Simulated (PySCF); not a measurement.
## Geometry relaxation of SiH2Cl2O

The run: geometry relaxation of SiH2Cl2O, SMILES Cl[Si]Cl.O. Method and program: PBE0-D3(BJ)/def2-SVPD geometry optimisation, gas phase (PySCF 2.14.0).

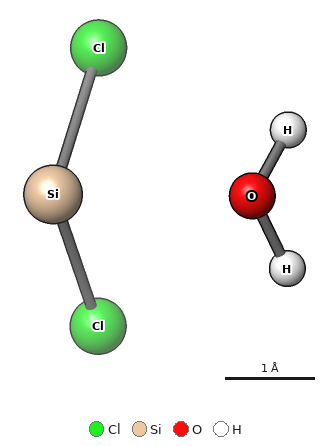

*The structure as given in the input (ball-and-stick view, seen at a tilt).*

Bond lengths as drawn: Cl–Si 2.07 to 2.08 Å and H–O 0.95 to 1.00 Å.

## Key numbers

| quantity | value |
| --- | --- |
| outcome | converged |
| total energy | −1285.492439 hartree |
| dipole moment | 3.12 D |
| point group | C1 |
| hardware | 1 CPU thread, shared host |
| wall time | 37 s |
| peak memory | 0.52 GiB |

## The input
```
{"job": {"xc": "PBE0", "basis": "def2-SVPD", "d3": "d3bj", "grid": 2, "kind": "geom", "shake": 0.01}, "charge": 0, "multiplicity": 1, "parts": [{"atoms": "0-2", "charge": 0, "multiplicity": 1}, {"atoms": "3-5", "charge": 0, "multiplicity": 1}]}
Cl    -1.905756     0.642901     0.011112
Si     0.104131     1.121465    -0.112438
Cl     0.856704    -0.396576     1.089177
O     -0.157281     2.378434     1.870623
H      0.176749     1.820261     2.561990
H     -1.145863     2.436128     2.003411
```

The first line tells a small driver script what to run in PySCF; the rest is the geometry in Å.

Launched with:
```bash
OMP_NUM_THREADS=1 python <driver script> task.json out
```

## Output
```
step   0  E = -1285.48487190  max force = 0.035138
step   1  E = -1285.49190590  max force = 0.010916
step   2  E = -1285.49220373  max force = 0.003980
step   3  E = -1285.49237828  max force = 0.002099
step   4  E = -1285.49240718  max force = 0.000471
step   5  E = -1285.49242597  max force = 0.001501
step   6  E = -1285.49243441  max force = 0.000518
step   7  E = -1285.49243937  max force = 0.000263
optimisation converged
```

## Trajectory as extended XYZ (Å, eV, eV/Å), 8 frames, from step=0 to step=7
```
6
Properties=species:S:1:pos:R:3:forces:R:3 step=0 energy=-34979.82507
Cl   -1.9058    0.6429    0.0111   -1.3009  -0.2079   0.0218
Si    0.1041    1.1215   -0.1124    0.7526   1.2100  -0.3951
Cl    0.8567   -0.3966    1.0892    0.5327  -0.8432   0.6659
O    -0.1573    2.3784    1.8706   -1.8069   0.5651  -0.8268
H     0.1767    1.8203    2.5620    0.2747  -0.5830   0.6880
H    -1.1459    2.4361    2.0034    1.5477  -0.1409  -0.1537
6
Properties=species:S:1:pos:R:3:forces:R:3 step=1 energy=-34980.01648
Cl   -1.9887    0.6950    0.0595    0.1191   0.0819  -0.0152
Si    0.1209    1.2104   -0.0413   -0.1448  -0.0753   0.2011
Cl    0.9049   -0.3984    1.1916   -0.0168   0.1423  -0.0294
O    -0.1722    2.3354    1.7859    0.5613  -0.1680  -0.1228
H     0.1817    1.7704    2.4913    0.0135   0.0097  -0.0583
H    -1.1179    2.3897    1.9367   -0.5324   0.0093   0.0246
6
Properties=species:S:1:pos:R:3:forces:R:3 step=2 energy=-34980.02458
Cl   -1.9984    0.7208    0.0775   -0.0241   0.0441   0.0366
Si    0.1060    1.2397    0.0014    0.0798  -0.0899  -0.2047
Cl    0.9034   -0.3615    1.2277    0.0297  -0.0210   0.0409
O    -0.1577    2.2978    1.7519   -0.1488   0.1401   0.1102
H     0.1913    1.7454    2.4687    0.0670  -0.0789   0.0313
H    -1.1159    2.3603    1.8967   -0.0036   0.0057  -0.0143
6
Properties=species:S:1:pos:R:3:forces:R:3 step=3 energy=-34980.02933
Cl   -1.9902    0.7295    0.0712   -0.0007   0.0145  -0.0086
Si    0.1193    1.2258   -0.0194   -0.0281  -0.0039   0.0192
Cl    0.9110   -0.3689    1.2196    0.0072   0.0141   0.0173
O    -0.1711    2.3080    1.7670   -0.0682   0.0385   0.0077
H     0.1904    1.7456    2.4709   -0.0182  -0.0135  -0.0080
H    -1.1305    2.3626    1.9145    0.1080  -0.0498  -0.0276
6
Properties=species:S:1:pos:R:3:forces:R:3 step=4 energy=-34980.03012
Cl   -1.9938    0.7337    0.0693    0.0022   0.0110   0.0079
Si    0.1167    1.2259   -0.0176    0.0024   0.0025  -0.0011
Cl    0.9110   -0.3639    1.2267   -0.0006   0.0018   0.0150
O    -0.1689    2.3089    1.7666    0.0047   0.0231  -0.0084
H     0.1914    1.7447    2.4698   -0.0040  -0.0143  -0.0095
H    -1.1276    2.3534    1.9090   -0.0048  -0.0242  -0.0040
6
Properties=species:S:1:pos:R:3:forces:R:3 step=5 energy=-34980.03063
Cl   -1.9931    0.7472    0.0721   -0.0156  -0.0088   0.0035
Si    0.1202    1.2275   -0.0123    0.0164   0.0159  -0.0402
Cl    0.9101   -0.3584    1.2406   -0.0041  -0.0115   0.0205
O    -0.1720    2.3095    1.7616    0.0741   0.0141   0.0124
H     0.1940    1.7411    2.4588    0.0065  -0.0014   0.0036
H    -1.1305    2.3357    1.9030   -0.0772  -0.0082   0.0001
6
Properties=species:S:1:pos:R:3:forces:R:3 step=6 energy=-34980.03086
Cl   -1.9930    0.7526    0.0697   -0.0125  -0.0072   0.0042
Si    0.1217    1.2283   -0.0140    0.0254   0.0138  -0.0082
Cl    0.9059   -0.3529    1.2501    0.0000  -0.0221   0.0052
O    -0.1712    2.3111    1.7628    0.0097   0.0148  -0.0063
H     0.1973    1.7417    2.4581    0.0040   0.0007  -0.0026
H    -1.1321    2.3218    1.8972   -0.0266   0.0001   0.0077
6
Properties=species:S:1:pos:R:3:forces:R:3 step=7 energy=-34980.03099
Cl   -1.9913    0.7532    0.0688   -0.0047  -0.0043   0.0015
Si    0.1247    1.2267   -0.0130    0.0135   0.0081  -0.0036
Cl    0.9033   -0.3565    1.2534   -0.0043  -0.0051   0.0034
O    -0.1729    2.3152    1.7621   -0.0036  -0.0070  -0.0057
H     0.1994    1.7462    2.4558    0.0011   0.0080   0.0020
H    -1.1344    2.3177    1.8967   -0.0020   0.0003   0.0024
```

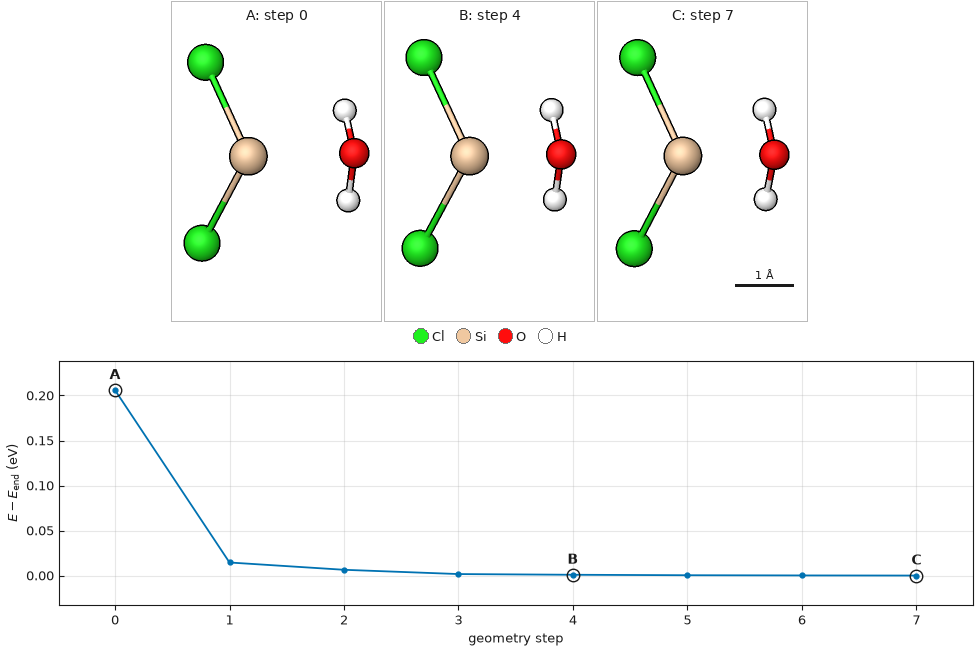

*Frames of the relaxation (ball-and-stick view, seen at a tilt) above the curves, on which the letters mark them (steps are counted from 0).*

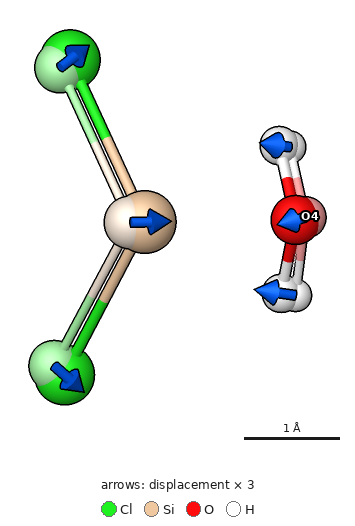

*Start (faint) and end (solid) with the displacements as blue arrows, magnified 3 times (ball-and-stick view, seen at a tilt). The two geometries are laid on each other by the best rigid fit.*

Over 7 geometry steps the energy falls by 0.206 eV. Largest force component: 1.8 eV/Å at the start, 0.013 eV/Å at the end. The largest moves after the best rigid fit, 0.16 Å, are those of Cl1, Si2, Cl3 and H6. By element the largest moves are H 0.16 Å, Cl 0.16 Å, Si 0.15 Å, O 0.12 Å. Distances before and after: Cl1–Si2 2.070 → 2.170 Å, Si2–Cl3 2.077 → 2.172 Å, O4–H6 0.999 → 0.971 Å, O4–H5 0.949 → 0.971 Å. (Atoms are counted from 1 in the order of the input.)

Hardware used: one thread of AMD EPYC 7R43. The machine was shared with other jobs.
